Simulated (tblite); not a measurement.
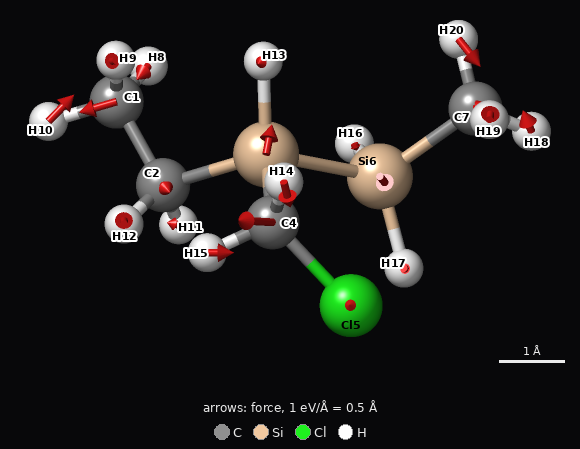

Starting geometry of C$_{4}$H$_{13}$ClSi$_{2}$ with the computed forces as red arrows. The picture is a ball-and-stick view, seen from a free direction.

Theory: tblite 0.8.0, GFN2-xTB geometry optimisation, gas phase. 

Is this structure relaxed? If not, where do the atoms go?

Answer. It isn't relaxed: the largest force vector, on a C atom, is 2.08 eV/Å. The final displacements have little in common with the starting forces (cosine between the two patterns 0.17). The largest move after the best rigid fit is that of an H atom, 1.10 Å. By element the largest moves are H 1.10 Å, Cl 0.81 Å, C 0.57 Å, Si 0.48 Å. Near-neighbour distances that change, for instance: Si–Si 2.234 → 2.325 Å, C–Si 1.861 → 1.924 Å, C–H 1.125 → 1.087 Å, C–Si 1.871 → 1.901 Å. Bond angles that change, for instance: Si–Si–H 108.5° → 116.2°, C–Si–H 110.3° → 102.8°, Si–C–H 107.7° → 113.7°. Among other motions, groups turn about C–Si by about 50°, C–Si by about 40°, Si–Si by about 20°. After 169 geometry steps the energy has fallen by 14.9 kcal/mol.

Timing: the GFN2-xTB geometry optimisation behind this (20 atoms in its input) needed 2.8 s of wall time on one thread of Arm Neoverse N1, with a peak memory of 0.18 GiB. The host was shared, so the time is rough.
